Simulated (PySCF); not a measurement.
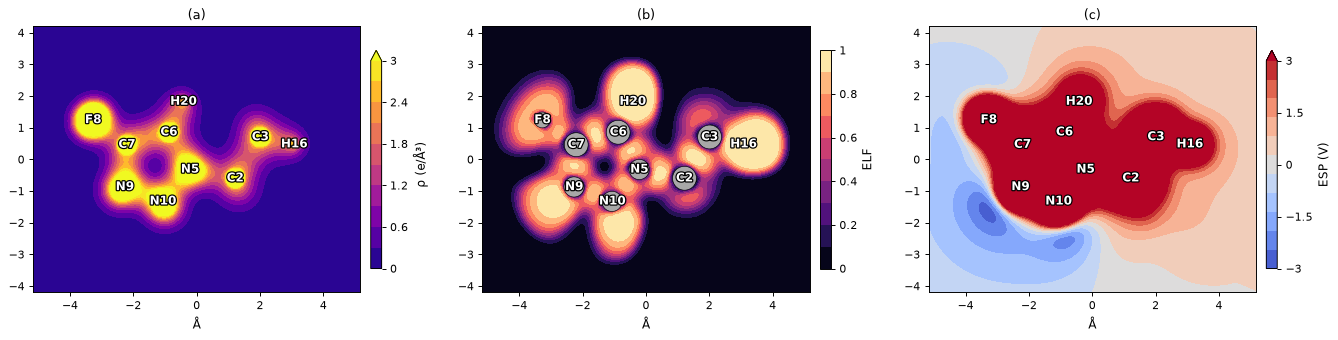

The picture shows: C₆H₁₀FN₃. (a) electron density; (b) electron localisation function; (c) molecular electrostatic potential on the plane of atoms C2, C3 and H16. Grey discs cover the atomic cores in the ELF map.

Geometry: GFN2-xTB.

All numbers below come from PBE0/pcSseg-1, SCF density, gas phase, non-relativistic in PySCF.

The calculation's input:

```
{"job": {"kind": "nmr", "xc": "PBE0", "basis": "pcSseg-1"}, "charge": 0, "multiplicity": 1}
C     -1.256330    -1.237218     0.626396
C     -0.648614     0.024793     0.009983
C     -0.884098     1.232176     0.912016
C     -1.229519     0.271336    -1.384065
N      0.780101    -0.215415    -0.151154
C      1.841512     0.445853     0.356784
C      2.915969    -0.255500    -0.154047
F      4.205723    -0.012762     0.044261
N      2.471949    -1.261653    -0.913161
N      1.190671    -1.225438    -0.902165
H     -1.031255    -2.095017    -0.001437
H     -2.333724    -1.129823     0.712034
H     -0.843847    -1.413143     1.617544
H     -0.447876     2.131912     0.483918
H     -0.465978     1.068109     1.902566
H     -1.953663     1.392677     1.018649
H     -2.306443     0.398297    -1.323860
H     -0.796695     1.166923    -1.824412
H     -1.005676    -0.574574    -2.027845
H      1.792644     1.299146     0.994958
```

Launched as:

```sh
OMP_NUM_THREADS=1 python probes_run.py task.json out
```

**Describe what can be read from this map.**

The section cuts through C, N, F and H sites.
N–N (1.28 Å): the density is about 2.9 e/Å³ at the midpoint; the ELF peaks at about 0.90 between the atoms: localised, covalent bonding.
C–F (1.33 Å): ρ is about 2.4 e/Å³ halfway; the ELF peaks at about 0.85 between the atoms; a shared but strongly polarised pair.
C–N (1.34 Å): ρ is about 2.5 e/Å³ halfway; the ELF peaks at about 0.90 between the atoms (a covalent bond).
C–C (1.38 Å): ρ at the midpoint is about 2.1 e/Å³; the ELF peaks at about 0.95 between the atoms, as expected for localised, covalent bonding.
C–H (1.07 Å): ρ is about 2.1 e/Å³ halfway; the ELF climbs to about 1 towards the hydrogen, as it does in any bond to H; a covalent bond by its length.
The ELF also peaks beside N10, N9 and F8, away from the bonds: lone-pair regions.
Outside the dense part of the molecule the potential is most negative (−2.7 V) near N9.

Timing: the PBE0/pcSseg-1 NMR shielding run behind this (20 atoms in its input) took 2.4 min of wall time on one thread (processor not recorded).
